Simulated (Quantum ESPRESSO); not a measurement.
# The band structure of SnS₂

A single layer of SnS₂ with a hexagonal cell, 3.0 Å from its lowest to its highest nuclei, a = 3.705 Å in the plane. The plot shows bands calculated in Quantum ESPRESSO with the PBE functional (a plane-wave cutoff of 1143 eV). Dots are the computed points. Zero is the top of the valence band.

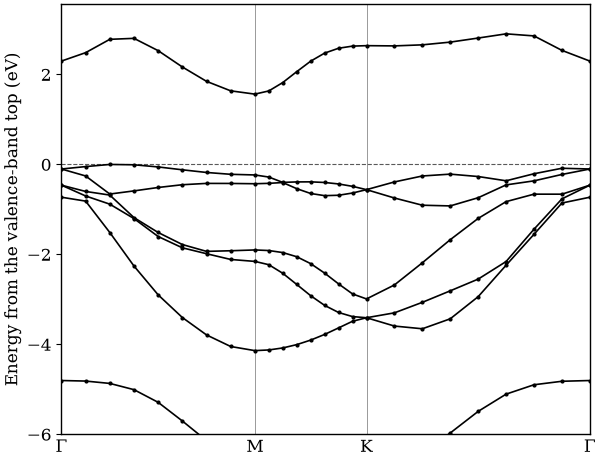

Along this path the valence-band top lies between Γ and M (about 25 % of the way from Γ) and the conduction-band bottom at M. The gap between them is 1.56 eV and indirect; the smallest vertical gap is 1.80 eV, at M. The uppermost set of filled bands, five in number, spans 4.1 eV on these lines. PBE as a rule gives too small a gap, so the measured one is probably larger. Spin–orbit coupling is left out.

Wall times in the study that this comes from, which may hold more runs than are used here (Quantum ESPRESSO's pw.x, PBE, SnS2, 3 atoms, cutoff 84 Ry), all on 16 MPI ranks of AMD EPYC 7R43 (Zen 3), shared host:

| run | k-mesh | wall time |
| --- | --- | --- |
| SCF | 9×9×1 | 11 s |
| bands at fixed density | – | 6.4 s |

Each time is that of one step. Some steps read the files of earlier runs, which need not all be listed here.

[This study's Quantum ESPRESSO runs used version 7.5.]
